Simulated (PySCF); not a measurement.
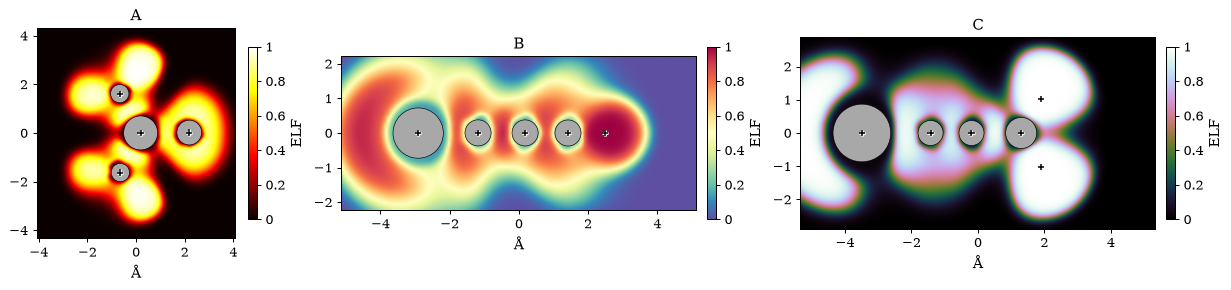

The electron localisation function of 3 systems, each on a plane through atoms (crosses mark nuclei in the plane; grey discs cover the cores).

These are results of PySCF, Gaussian-basis quantum chemistry of an isolated molecule with PySCF, energy and nuclear gradient, functional PBE0, not measurements.

System 1: C2H6ClSi (SMILES C[Si+](C)Cl) (charge +1), the plane of atoms C1, Si4 and Cl3. Geometry: B3LYP-D3(BJ)/def2-SVP.

```xyz
10

C    -0.0029    1.7731    0.6042
C    -2.5604    0.2133    1.8494
Cl    0.3525   -1.2803    1.7336
Si   -0.8022    0.3069    1.3516
H     0.2594    2.4714    1.4234
H    -0.7022    2.2970   -0.0682
H     0.9227    1.5061    0.0722
H    -2.9027   -0.8280    1.9456
H    -3.1951    0.7685    1.1390
H    -2.6598    0.7025    2.8384
```

System 2: C3HGe (SMILES C#C[C]#[Ge-]) (charge −1), a plane that holds the molecular axis. Geometry: PBE0-D3(BJ)/def2-SVPD.

```
atom    x (Å)    y (Å)   z (Å)
   C  -4.0819  -2.7183  0.8161
   C  -3.2199  -1.8540  0.5999
   C  -2.2753  -0.9070  0.3627
  Ge  -1.0707   0.2953  0.0537
   H  -4.8259  -3.4646  1.0030
```

System 3: C2H2BMg (doublet), the molecular plane. Geometry: B3LYP-D3(BJ)/6-311G**.

```json
{"atom": "C", "x (Å)": "0.9028", "y (Å)": "-1.2499", "z (Å)": "-0.8343"}
{"atom": "C", "x (Å)": "1.9084", "y (Å)": "-1.3289", "z (Å)": "-1.5400"}
{"atom": "B", "x (Å)": "-0.3175", "y (Å)": "-1.1567", "z (Å)": "0.0233"}
{"atom": "Mg", "x (Å)": "3.5930", "y (Å)": "-1.4634", "z (Å)": "-2.7301"}
{"atom": "H", "x (Å)": "-1.1618", "y (Å)": "-0.3490", "z (Å)": "-0.2148"}
{"atom": "H", "x (Å)": "-0.4575", "y (Å)": "-1.8891", "z (Å)": "0.9538"}
```

Q: Which map belongs to which system?

A: Panel A is system 1, C2H6ClSi: the plane holds C, Cl and Si. C–Si (1.83 Å): the ELF peaks at about 0.95 between the atoms, as expected for a shared electron pair. Panel B is system 2, C3HGe: the plane holds C, Ge and H. C–C (1.24 Å): the ELF peaks at about 0.85 between the atoms (a multiple bond). Panel C is system 3, C2H2BMg: the plane holds C, B, Mg and H. C–C (1.23 Å): the ELF peaks at about 0.90 between the atoms (a multiple bond).

Cost: 3 timed runs behind this (inputs of 5 to 10 atoms) took 36 to 78 s of wall time each, on 2 threads of Intel Xeon Platinum 8375C (Ice Lake) or Intel Xeon at 2.5 GHz (Skylake/Cascade Lake). The hosts were shared with other jobs, which can slow a run.
